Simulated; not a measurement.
# Thickness series of a HfN/AlN/TaN junction, part 7 of 8

Aim: the conductance of HfN/AlN/TaN junctions as the barrier thickens. The lower electrode is HfN rock salt(001), the upper one TaN rock salt(001); the barrier is AlN zinc blende(001) (N and N faces). In the first transport cell, after relaxation, the nearest pair of electrode and barrier is Hf–N at 2.28 Å, at a slant, at the lower face and Ta–N at 2.17 Å, at a slant, at the upper one. All share a net of side 3.203 Å, which strains the lower electrode by +0.0 %, the upper one by +2.5 % and the barrier by +2.9 %, against typed lattice constants near PBE's. The first steps treat the bulk electrodes alone.

PBE DFT, plane waves, PAW files (the session's first sound run).

So far, transmission at the energy nearest the Fermi level, one spin: step 5 (the open system: T(E)) 4.7e-5; step 6 (53 atoms, atomic planes in the barrier 5, gap between the …) 0.00331; step 7 (55 atoms, atomic planes in the barrier 7, gap between the …) 2.4e-4; step 9 (59 atoms, atomic planes in the barrier 11, gap between the …) 5.3e-6; step 10 (61 atoms, atomic planes in the barrier 13, gap between the …) 1.1e-6.

### Step 11. Conductance, 63 atoms

Level of this step: PBE DFT, plane waves, PAW files; ballistic transmission by layer matching between semi-infinite leads.

System of this step: HfN/AlN/TaN. The cell holds 63 atoms: 32 N, 12 Hf, 7 Al and 12 Ta. Cell: a = 3.203 Å, b = 3.203 Å, c = 82.032 Å, α = 90.0°, β = 90.0°, γ = 90.0°. Regions: left electrode, 24 atoms (12 N and 12 Hf); barrier, 15 atoms (8 N and 7 Al); right electrode, 24 atoms (12 N and 12 Ta). Vacuum lies along c.

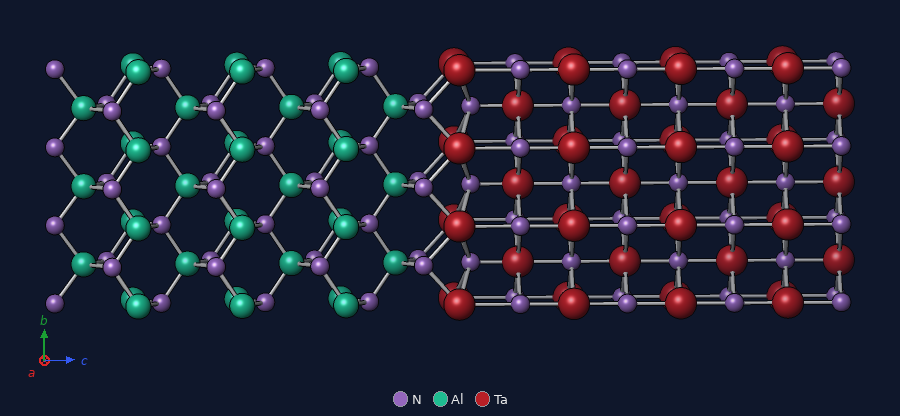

The cell of this step (nitrogen purple, hafnium orange, aluminium teal, tantalum red). Drawn is a stretch of 32 Å of the 68 Å that the atoms span along c, seen along the normal of the bc plane, with neighbouring cells across it.

Barrier layers are added or taken out in the middle, and the relaxed faces stay.

input.yaml

```yaml
crystal:
  lattice:
    - [3.203, 0.0, 0.0]
    - [0.0, 3.203, 0.0]
    - [0.0, 0.0, 82.0317023314]
  atoms:
    - { symbol: "N", position: [0.5, 0.5, 0.0853328628] }
    - { symbol: Hf, position: [0.0, 0.0, 0.0853328628] }
    - { symbol: "N", position: [0.0, 0.0, 0.1130907415] }
    - { symbol: Hf, position: [0.5, 0.5, 0.1130907415] }
    - { symbol: "N", position: [0.5, 0.5, 0.1408486203] }
    - { symbol: Hf, position: [0.0, 0.0, 0.1408486203] }
    - { symbol: "N", position: [0.0, 0.0, 0.168606499] }
    - { symbol: Hf, position: [0.5, 0.5, 0.168606499] }
    - { symbol: "N", position: [0.5, 0.5, 0.1963643777] }
    - { symbol: Hf, position: [0.0, 0.0, 0.1963643777] }
    - { symbol: "N", position: [0.0, 0.0, 0.2241222565] }
    - { symbol: Hf, position: [0.5, 0.5, 0.2241222565] }
    - { symbol: "N", position: [0.5, 0.5, 0.2518801352] }
    - { symbol: Hf, position: [0.0, 0.0, 0.2518801352] }
    - { symbol: "N", position: [0.0, 0.0, 0.2796380139] }
    - { symbol: Hf, position: [0.5, 0.5, 0.2796380139] }
    - { symbol: "N", position: [0.5, 0.5, 0.3073958926] }
    - { symbol: Hf, position: [0.0, 0.0, 0.3073958926] }
    - { symbol: "N", position: [0.0, 0.0, 0.3351537714] }
    - { symbol: Hf, position: [0.5, 0.5, 0.3351537714] }
    - { symbol: "N", position: [0.5, 0.5, 0.3629116501] }
    - { symbol: Hf, position: [0.0, 0.0, 0.3629116501] }
    - { symbol: "N", position: [0.0, 0.0, 0.3886610202] }
    - { symbol: Hf, position: [0.5, 0.5, 0.3967620656] }
    - { symbol: "N", position: [0.5, 0.0, 0.416522819] }
    - { symbol: Al, position: [0.5, 0.5, 0.4308593112] }
    - { symbol: "N", position: [0.0, 0.5, 0.4437996668] }
    - { symbol: Al, position: [0.0, 0.0, 0.4568137522] }
    - { symbol: "N", position: [0.5, 0.0, 0.4697241539] }
    - { symbol: Al, position: [0.5, 0.5, 0.4827451373] }
    - { symbol: "N", position: [0.0, 0.5, 0.4956555389] }
    - { symbol: Al, position: [0.0, 0.0, 0.5086765224] }
    - { symbol: "N", position: [0.5, 0.0, 0.521586924] }
    - { symbol: Al, position: [0.5, 0.5, 0.5346079074] }
    - { symbol: "N", position: [0.0, 0.5, 0.5475183091] }
    - { symbol: Al, position: [0.0, 0.0, 0.5605392925] }
    - { symbol: "N", position: [0.5, 0.0, 0.573472287] }
    - { symbol: Al, position: [0.5, 0.5, 0.5865854382] }
    - { symbol: "N", position: [0.0, 0.5, 0.5992838692] }
    - { symbol: "N", position: [0.5, 0.5, 0.6239970464] }
    - { symbol: Ta, position: [0.0, 0.0, 0.6171053777] }
    - { symbol: "N", position: [0.0, 0.0, 0.6475801352] }
    - { symbol: Ta, position: [0.5, 0.5, 0.6475801352] }
    - { symbol: "N", position: [0.5, 0.5, 0.6742888354] }
    - { symbol: Ta, position: [0.0, 0.0, 0.6742888354] }
    - { symbol: "N", position: [0.0, 0.0, 0.7009975356] }
    - { symbol: Ta, position: [0.5, 0.5, 0.7009975356] }
    - { symbol: "N", position: [0.5, 0.5, 0.7277062358] }
    - { symbol: Ta, position: [0.0, 0.0, 0.7277062358] }
    - { symbol: "N", position: [0.0, 0.0, 0.754414936] }
    - { symbol: Ta, position: [0.5, 0.5, 0.754414936] }
    - { symbol: "N", position: [0.5, 0.5, 0.7811236362] }
    - { symbol: Ta, position: [0.0, 0.0, 0.7811236362] }
    - { symbol: "N", position: [0.0, 0.0, 0.8078323364] }
    - { symbol: Ta, position: [0.5, 0.5, 0.8078323364] }
    - { symbol: "N", position: [0.5, 0.5, 0.8345410366] }
    - { symbol: Ta, position: [0.0, 0.0, 0.8345410366] }
    - { symbol: "N", position: [0.0, 0.0, 0.8612497368] }
    - { symbol: Ta, position: [0.5, 0.5, 0.8612497368] }
    - { symbol: "N", position: [0.5, 0.5, 0.887958437] }
    - { symbol: Ta, position: [0.0, 0.0, 0.887958437] }
    - { symbol: "N", position: [0.0, 0.0, 0.9146671372] }
    - { symbol: Ta, position: [0.5, 0.5, 0.9146671372] }
kpoints:
  mp_grid: { grid: [8, 8, 1] }
scf:
  occupations: { method: fermi_dirac, width: 0.1 }
  max_iter: 150
hamiltonian:
  xc: pbe
output:
  transmission:
    kmesh: [26, 26]
    e_range: [-0.26, 0.27]
    de: 0.0375
    leads: [[10, 12], [51, 53]]
```

The run is started by

```sh
$ dft run input.yaml --threads 8 --pin off --max-ram 24576MiB --backend cpu --events-out ev --progress --plain --runs-dir out
```

Numbers of over 12 decimals in the logs are rounded to 6 here.

Output:

```text
Engine: dft, aarch64-unknown-linux-gnu
Pseudopotentials: kind: paw
Pseudopotential: N, paw, valence charge 5, recommended cutoff 420 eV (normal), N.paw
Pseudopotential: Hf, paw, valence charge 26, recommended cutoff 420 eV (normal), Hf.paw
Pseudopotential: Al, paw, valence charge 3, recommended cutoff 420 eV (normal), Al.paw
Pseudopotential: Ta, paw, valence charge 13, recommended cutoff 420 eV (normal), Ta.paw
Functional definition: PBE
  parameter kappa = 0.804
  parameter beta = 0.066725
  exchange = pbe_x(kappa = kappa, mu = beta*pi^2/3)
  correlation = pbe_c(beta = beta)
Crystal: 63 atoms, lattice volume = 841.580 Å³
Basis set: ecut = 420 eV, 16491 PW (Γ)
Bands: 390, of which v1, the nominal top of the filled ones, is band 325 counted from 1 (324 counted from 0)
Symmetry: 4 space group operations
Space group: Pmm2 (ITA 25), of the structure as read, at distance tolerance 9.4e-5 Å
k-points: 25 of 64
Non-local potential: N, projectors of the file, l = 0: 2, l = 1: 2, l = 2: 1
Non-local potential: Hf, projectors of the file, l = 0: 3, l = 1: 2, l = 2: 2, l = 3: 3
Non-local potential: Al, projectors of the file, l = 0: 2, l = 1: 2, l = 2: 1
Non-local potential: Ta, projectors of the file, l = 0: 3, l = 1: 2, l = 2: 2, l = 3: 1
PAW form: soft (Blöchl's): semilocal exchange-correlation on the pseudo side does not see the compensation charge
PAW one-centre angular grid: N, 110 points (default); XC on 64 Gauss nodes
PAW one-centre angular grid: Hf, 590 points (default); XC on 64 Gauss nodes
PAW one-centre angular grid: Al, 110 points (default); XC on 64 Gauss nodes
PAW one-centre angular grid: Ta, 590 points (default); XC on 64 Gauss nodes
Initial density: superposition of atomic densities (neutral atoms: chi_scale 0, normalization atom), corrected by the library's trained network
Initial wavefunctions: pseudopotential atomic-orbital guess
Functional: x = pbe(κ = 0.804, μ = 0.219515), c = pbe(β = 0.066725)
SCF iter   1: F=—  HF=-323969.496569 eV  |F-HF|=—  |Δ(HF+E_count)|=         —  Δρ=1.01e-2  dr2=6.16e2  ethr=1.77e-3  ⟨swp⟩=7.5  Hψ=43356  notcnv=0  defer=148
preconditioner: auto → LDOS  [metal: Δε(μ)=0.008 eV  Ē_g=11.369 eV  σ=0.100 eV  W_gap=0.02  n_scr=248 (ndim 8)  ℏωp=27.4 eV  f_vac=0.133  D(μ)=19.35/eV (n_scr^D=112)  β→1.0]
SCF iter   2: F=—  HF=-323968.860873 eV  |F-HF|=—  |Δ(HF+E_count)|=   6.36e-1  Δρ=4.95e-3  dr2=5.67e1  ethr=1.77e-3  ⟨swp⟩=2.4  Hψ=12430  notcnv=0  defer=300
SCF iter   3: F=—  HF=-323968.723191 eV  |F-HF|=—  |Δ(HF+E_count)|=   1.38e-1  Δρ=1.41e-3  dr2=4.81e-1  ethr=1.77e-3  ⟨swp⟩=2.4  Hψ=16939  notcnv=0  defer=240
SCF iter   4: F=—  HF=-323968.726644 eV  |F-HF|=—  |Δ(HF+E_count)|=   3.45e-3  Δρ=1.40e-3  dr2=1.42e-1  ethr=7.41e-5  ⟨swp⟩=3.0  Hψ=19762  notcnv=0  defer=192
[...]
SCF iter  10: F=—  HF=-323968.707725 eV  |F-HF|=—  |Δ(HF+E_count)|=   1.52e-3  Δρ=1.09e-5  dr2=6.87e-6  ethr=6.84e-9  ⟨swp⟩=2.4  Hψ=12876  notcnv=0  defer=179
SCF iter  11: F=—  HF=-323968.707726 eV  |F-HF|=—  |Δ(HF+E_count)|=   3.28e-7  Δρ=6.96e-6  dr2=3.43e-6  ethr=1.06e-9  ⟨swp⟩=2.9  Hψ=15858  notcnv=0  defer=179
SCF iter  12: F=—  HF=-323968.707726 eV  |F-HF|=—  |Δ(HF+E_count)|=   2.79e-7  Δρ=4.70e-6  dr2=1.62e-6  ethr=5.29e-10  ⟨swp⟩=2.4  Hψ=14896  notcnv=0  defer=179
SCF iter  13: F=—  HF=-323968.707726 eV  |F-HF|=—  |Δ(HF+E_count)|=   1.06e-7  Δρ=2.37e-6  dr2=3.28e-7  ethr=2.50e-10  ⟨swp⟩=2.4  Hψ=14856  notcnv=0  defer=179
SCF iter  14: F=—  HF=-323968.707726 eV  |F-HF|=—  |Δ(HF+E_count)|=   4.42e-9  Δρ=1.24e-6  dr2=1.04e-7  ethr=1.54e-11  ⟨swp⟩=13.2  Hψ=33322  notcnv=0
SCF iter  15: F=-323968.707726 eV  HF=-323968.707726 eV  |F-HF|=2.10e-8  |Δ(HF+E_count)|=   1.86e-9  Δρ=5.33e-7  dr2=1.70e-8  ethr=1.54e-11  ⟨swp⟩=2.2  Hψ=17683  notcnv=0
SCF 1 converged in 15 iterations: F = -323968.707726 eV  dr2 = 1.70e-8
[...]
transmission: 1320 of 13132 steps passed
transmission: 2628 of 13132 steps passed
[...]
transmission: 6566 of 13132 steps passed
WARN: the run was ended behind the SCF: a stop after 7772 completed steps of the transmission. The result of record stands; what else was asked for is given out only as far as it was finished by then, or is formed of that. The run will not end as completed
SCF converged after 15 iterations
the last check of whether an eigenvalue changes by more than its tolerance under the output density was not made (no_room)
Free energy (F): -323968.707726 eV
Harris-Foulkes:  -323968.707726 eV  (|F-HF|=2.10e-8)
Internal energy: -323967.983726 eV  (E = F + TS)
E sigma→0 (E₀):  -323968.345726 eV
Entropy (-TS):   -0.724001 eV (-11.492 meV/atom)
Fermi energy:    15.418999 eV
--- Per-component energies (eV) ---
  E_band       = -2251.718216
  E_kinetic    = 13841.789930
  E_local      = -1989980.032999  (includes V_loc(G=0)·N_el)
  E_nonlocal   = -13242.048614
  E_hartree    = 990173.871702
  E_xc         = -8443.234751
  E_vxc        = -8320.404283  (∫ρ·V_xc dr)
  E_paw        = -191226.314735  (= ΣΔE_a)
  E_vpaw       = 15101.297851  (= ΣTr[D̂ρ^β])
  E_aug_tail   = 0.004600  (compensation charges beyond the density's cutoff)
  E_ewald      = 874907.981141
  E_smearing   = -0.724001  (= −TS)
  E_closure    = 0.000000  (closes the sum)
  Σ components = -323968.707726   (vs F -323968.707726, Δ=0.00e0)
--- Band table (eV; the first three rows and the last of 25) ---
  k-point 0: bands = [... 321 lower, 13.5514, 13.5897, 13.6032, 13.6287, 13.6296, 13.6562, 13.9988, 14.2149, ... 61 higher]
  k-point 1: bands = [... 321 lower, 13.7666, 13.8054, 14.0371, 14.0507, 14.1354, 14.1943, 14.2354, 14.3955, ... 61 higher]
  k-point 2: bands = [... 321 lower, 14.7734, 14.8536, 14.9145, 15.0449, 15.0509, 15.0982, 15.1809, 15.2832, ... 61 higher]
  k-point 24: bands = [... 321 lower, 14.1906, 14.5716, 14.5968, 14.6016, 14.6365, 14.8353, 15.4817, 15.4880, ... 61 higher]
Error: SIGTERM received: cancelled by the caller after 7772 completed steps of the transmission, in an analysis behind the self-consistent cycle: that cycle's result was reported, and what else the deck asks for behind it is given out only as far as it was finished by then, or is formed of that: a resume of the run directory makes the rest
```

It took 11 min on 8 threads of Arm Neoverse V2, shared host; peak memory 13 GiB.

The run was cut off at the time limit after its SCF cycle had converged; no result of it is taken.

The program's message: “Error: SIGTERM received: cancelled by the caller after 7772 completed steps of the transmission, in an analysis behind the self-consistent cycle: that cycle's result was reported, and what else the de …”

(Part 7 of 8 ends here.)

[Logs are printed without paths, hosts, clocks, repeated set-up lines and the standing remarks that a program may print on its own settings, such as how far it seeks lower states.]

[Hosts, paths, dates, database ids (printed as entryN), source tags and the programs' standing remarks are cut or masked in the printed files.]
